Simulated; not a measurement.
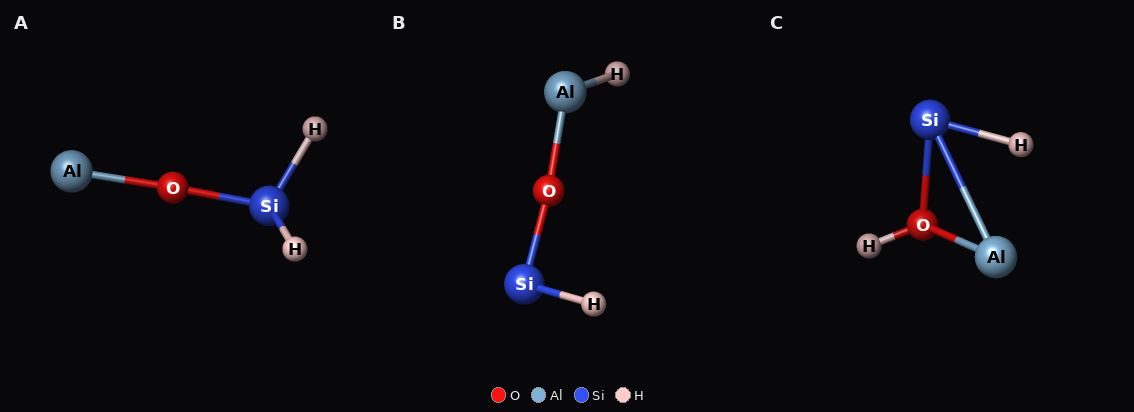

3 stationary structures of one formula. The species is neutral and a spin doublet. Geometries: PBE0-D4/def2-TZVP. Electronic energies: ωB97M-V/def2-TZVPP, without zero-point energy. No frequency run is at hand to confirm each as a minimum.

Which structure is the most stable?

Answer. A is lowest; B lies 26.2 kcal/mol above it, C lies 35.0 kcal/mol above it (C1).

Timing: 3 timed runs behind this (wB97M-V/def2-TZVPP; inputs of 5 atoms) needed 10 to 12 s of wall time each, on 2 threads of Arm Neoverse V2. The hosts were shared, and the program was a development build.
